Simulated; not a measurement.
Consider CmI₃.

```yaml
crystal:
  lattice:
    - [6.14954, 0.00000, 0.00000]
    - [0.00000, 6.14954, 0.00000]
    - [0.00000, 0.00000, 6.14954]
  atoms:
    - { symbol: Cm, position: [0.00000, 0.00000, 0.00000] }
    - { symbol: I, position: [0.50000, 0.00000, 0.00000] }
    - { symbol: I, position: [0.00000, 0.00000, 0.51951] }
    - { symbol: I, position: [0.00000, 0.50000, 0.00000] }
```

Space group P4mm; started from the ReO3 prototype, which need not be the ambient phase; changed on purpose from its base cell (atom 3 (I) moved 0.12 A along z); not relaxed (largest force 0.5 eV/Å); the SCF solution may not be the lowest one; no Hubbard U on the f states and no spin–orbit coupling; spin-polarised.

Theory: DFT PBE, scalar-relativistic, plane waves, PAW.

What will maps of the valence pseudo-density, electron localisation function and spin density show?

Cm–I (3.07 Å): the density is about 0.26 e/Å³ at the midpoint; the ELF is about 0.30 at the midpoint and 0.20 at its lowest between the atoms (no shared electron pair shows on this line).
The largest spin moments sit on Cm: +6.7 μB in one cell of 4 atoms: parallel main moments, as the calculation's own cell holds one site of this kind. The cell of the calculation (4 atoms) carries 7.0 μB of net spin moment.

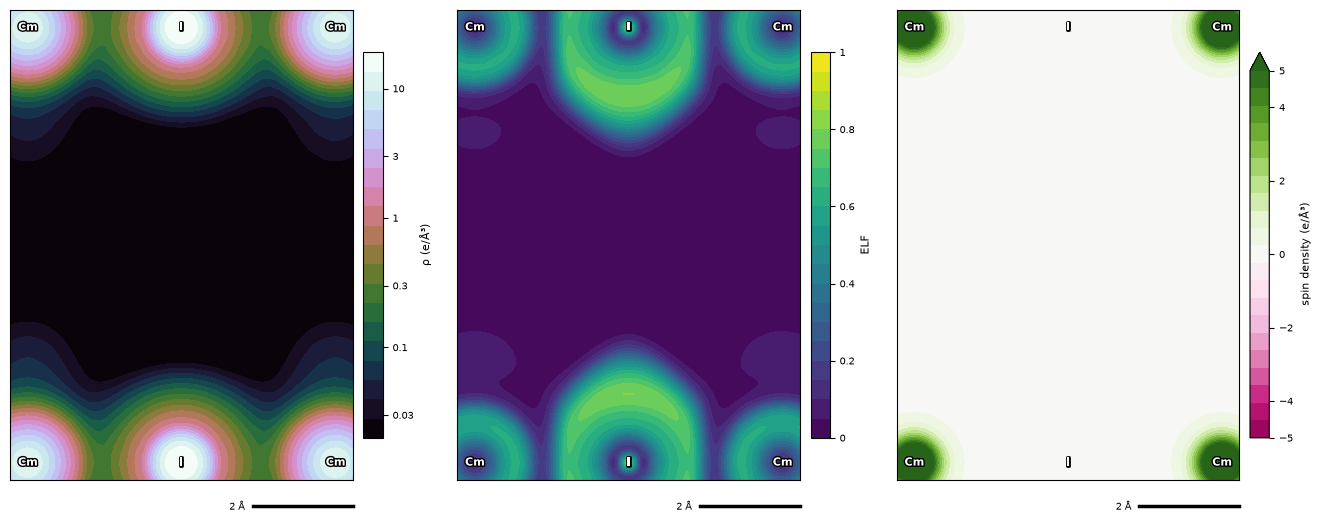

Computed valence pseudo-density, electron localisation function and spin density on the (101) plane of the conventional cell, in this order. 

A run of the PBE single point behind this (4 atoms in its input) took 18 s of wall time on 2 threads of Arm Neoverse V2, with a peak memory of 0.63 GiB. The command was `dft run input.yaml --threads 2 --pin off --max-ram 3072MiB --backend cpu --events-out ev --progress --plain --runs-dir out`. The host was shared, so the time is rough. The program was a development build.
